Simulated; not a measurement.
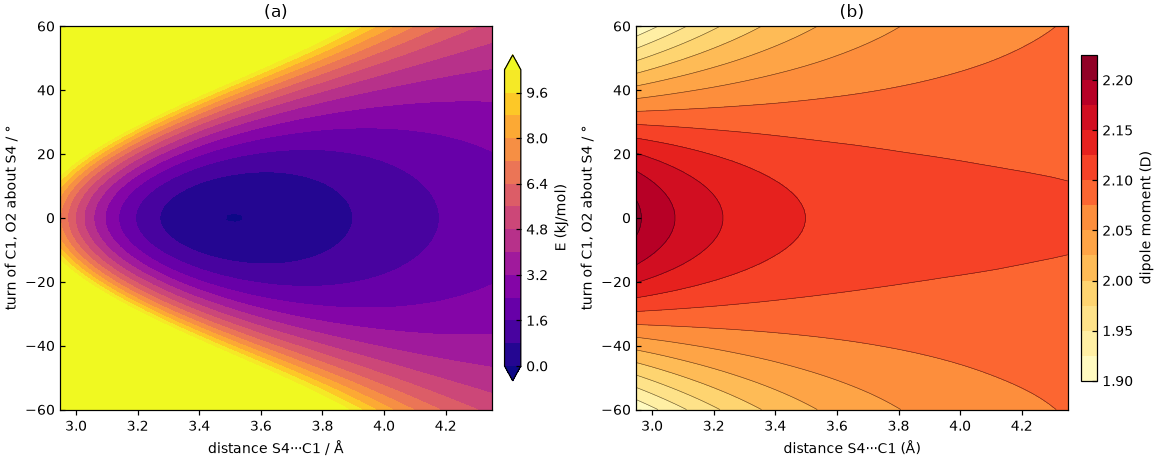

The pair CO···O₂S. The turn is about an axis along (−0.57, −0.81, −0.10) in the frame of the relaxed pair, normal to the line between the partners. The first coordinate is: distance S4···C1; the second: turn of C1, O2 about S4. The grid has 15 × 15 points. Points are written as (first, second). Energies: kJ/mol, counted from the lowest grid point. All numbers below come from an electronic-structure code, RHF/def2-SVPD.

Panel (a) is the energy; panel (b) is the computed dipole moment, in D.

In the figure: filled contours, one colour for all values above the top of the scale. Between grid points the surface is interpolated.

**How does the dipole moment vary over the map, and what is it at the lowest grid point?**

Leaving out the highest fifth of the energies, it runs from 2.03 D at (3.377 Å, −51.4°) to 2.20 D at (2.949 Å, 0.0°). At the lowest grid point, (3.480 Å, 0.0°), it is 2.13 D.

| turn of C1, O2 about S4 ↓, distance S4···C1 → | 2.949 | 2.984 | 3.041 | 3.111 | 3.192 | 3.280 | 3.377 | 3.480 | 3.589 | 3.703 | 3.823 | 3.948 | 4.077 | 4.211 | 4.349 |
| --- | --- | --- | --- | --- | --- | --- | --- | --- | --- | --- | --- | --- | --- | --- | --- |
| 60.0 | 1.90 | 1.91 | 1.93 | 1.95 | 1.97 | 1.99 | 2.00 | 2.02 | 2.03 | 2.04 | 2.05 | 2.06 | 2.07 | 2.07 | 2.08 |
| 51.4 | 1.96 | 1.97 | 1.98 | 1.99 | 2.01 | 2.02 | 2.03 | 2.04 | 2.05 | 2.06 | 2.06 | 2.07 | 2.07 | 2.08 | 2.08 |
| 42.9 | 2.02 | 2.02 | 2.03 | 2.03 | 2.04 | 2.05 | 2.05 | 2.06 | 2.07 | 2.07 | 2.07 | 2.08 | 2.08 | 2.08 | 2.08 |
| 34.3 | 2.07 | 2.07 | 2.07 | 2.07 | 2.08 | 2.08 | 2.08 | 2.08 | 2.08 | 2.08 | 2.08 | 2.09 | 2.09 | 2.09 | 2.09 |
| 25.7 | 2.12 | 2.12 | 2.11 | 2.11 | 2.11 | 2.10 | 2.10 | 2.10 | 2.10 | 2.10 | 2.09 | 2.09 | 2.09 | 2.09 | 2.09 |
| 17.1 | 2.16 | 2.16 | 2.15 | 2.14 | 2.13 | 2.12 | 2.12 | 2.11 | 2.11 | 2.11 | 2.10 | 2.10 | 2.10 | 2.10 | 2.10 |
| 8.6 | 2.19 | 2.19 | 2.17 | 2.16 | 2.15 | 2.14 | 2.13 | 2.12 | 2.12 | 2.11 | 2.11 | 2.11 | 2.10 | 2.10 | 2.10 |
| 0.0 | 2.20 | 2.20 | 2.18 | 2.17 | 2.16 | 2.14 | 2.13 | 2.13 | 2.12 | 2.11 | 2.11 | 2.11 | 2.10 | 2.10 | 2.10 |
| −8.6 | 2.19 | 2.19 | 2.17 | 2.16 | 2.15 | 2.14 | 2.13 | 2.12 | 2.12 | 2.11 | 2.11 | 2.11 | 2.10 | 2.10 | 2.10 |
| −17.1 | 2.16 | 2.16 | 2.15 | 2.14 | 2.13 | 2.12 | 2.12 | 2.11 | 2.11 | 2.11 | 2.10 | 2.10 | 2.10 | 2.10 | 2.10 |
| −25.7 | 2.12 | 2.12 | 2.11 | 2.11 | 2.11 | 2.10 | 2.10 | 2.10 | 2.10 | 2.10 | 2.09 | 2.09 | 2.09 | 2.09 | 2.09 |
| −34.3 | 2.07 | 2.07 | 2.07 | 2.07 | 2.08 | 2.08 | 2.08 | 2.08 | 2.08 | 2.08 | 2.08 | 2.09 | 2.09 | 2.09 | 2.09 |
| −42.9 | 2.02 | 2.02 | 2.03 | 2.03 | 2.04 | 2.05 | 2.05 | 2.06 | 2.07 | 2.07 | 2.07 | 2.08 | 2.08 | 2.08 | 2.08 |
| −51.4 | 1.96 | 1.97 | 1.98 | 1.99 | 2.01 | 2.02 | 2.03 | 2.04 | 2.05 | 2.06 | 2.06 | 2.07 | 2.07 | 2.08 | 2.08 |
| −60.0 | 1.90 | 1.91 | 1.93 | 1.95 | 1.97 | 1.99 | 2.00 | 2.02 | 2.03 | 2.04 | 2.05 | 2.06 | 2.07 | 2.07 | 2.08 |

The run behind this (5 atoms in its input) took 15 min on one thread of Arm Neoverse N1. The command was `dft run input.yaml --threads 1 --pin off --max-ram 2560MiB --backend cpu --events-out ev --progress --plain --runs-dir out`. The host was shared with other jobs. The program was a development build.
